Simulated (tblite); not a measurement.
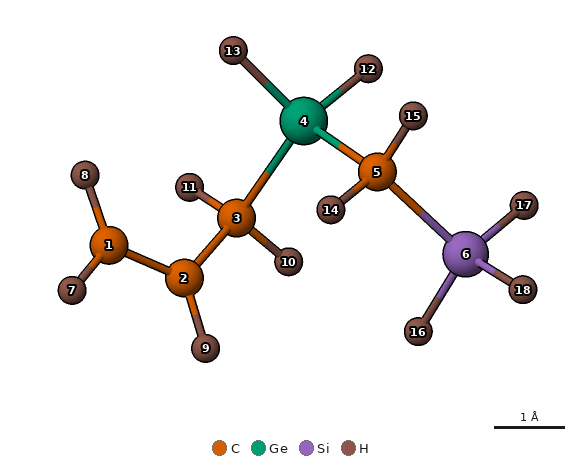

C4H12GeSi, before the relaxation. A ball-and-stick model, seen at a tilt.

All numbers below come from tblite 0.8.0, GFN2-xTB geometry optimisation, gas phase.

```xyz
18

C     2.6916    0.6050   -0.0738
C     1.5845    0.7239   -0.8420
C     0.8399   -0.4897   -1.2997
Ge   -0.0874   -1.3418    0.1788
C    -1.1465   -0.0491    1.1805
Si   -2.4547    0.6846    0.0534
H     3.2183    1.5007    0.2394
H     3.0571   -0.3610    0.2410
H     1.2595    1.7027   -1.1374
H     0.0661   -0.1741   -2.0439
H     1.5171   -1.2116   -1.7888
H    -1.0149   -2.4719   -0.3528
H     0.9598   -1.9676    1.1523
H    -0.4792    0.7594    1.5450
H    -1.6401   -0.5406    2.0334
H    -1.8052    1.4045   -1.0396
H    -3.2959   -0.3869   -0.4770
H    -3.2786    1.6197    0.8260
```

Question: What does the optimiser find from here?

Answer: The atom that moves furthest after the best rigid fit is H8 (0.92 Å). By element the largest moves are H 0.92 Å, C 0.37 Å, Si 0.13 Å, Ge 0.12 Å. Among the contacts that change: C3–Ge4 1.942 → 1.992 Å, Ge4–H12 1.556 → 1.513 Å, C1–C2 1.353 → 1.321 Å, C3–H10 1.119 → 1.091 Å. Among the angles between lasting bonds that change: C3–C2–H9 120.3° → 115.3°, Ge4–C5–Si6 109.2° → 113.6°, C1–C2–C3 120.7° → 124.8°. Among other motions, groups turn about C2–C3 by about 35°. After 111 geometry steps the energy has fallen by 18.9 kJ/mol. The run took 0.64 s on 1 thread of Arm Neoverse V2, with other jobs on the host.

Final geometry:

```xyz
18

C     2.8880    0.7268   -0.3597
C     1.6063    0.6478   -0.6714
C     0.9330   -0.5723   -1.1855
Ge   -0.1547   -1.4129    0.2560
C    -1.2983   -0.0904    1.1711
Si   -2.5229    0.7858    0.0154
H     3.3260    1.6286    0.0336
H     3.5544   -0.1098   -0.4954
H     0.9604    1.5055   -0.5253
H     0.2665   -0.3159   -2.0108
H     1.6664   -1.2917   -1.5501
H    -0.9909   -2.5315   -0.3255
H     0.7677   -2.0687    1.2608
H    -0.6505    0.6461    1.6466
H    -1.8431   -0.5912    1.9704
H    -1.7966    1.5289   -1.0201
H    -3.3955   -0.2032   -0.6214
H    -3.3249    1.7242    0.8060
```

After the run, drawn alike:

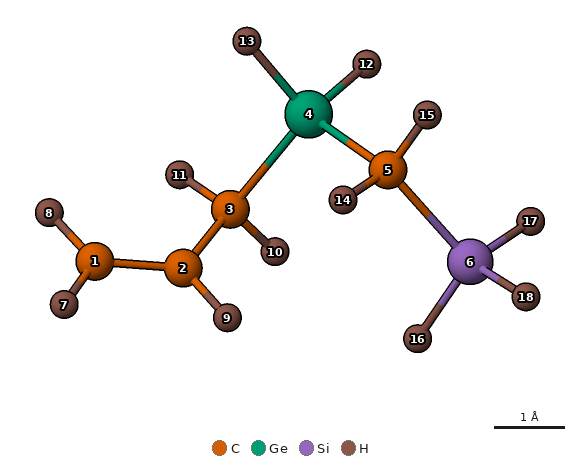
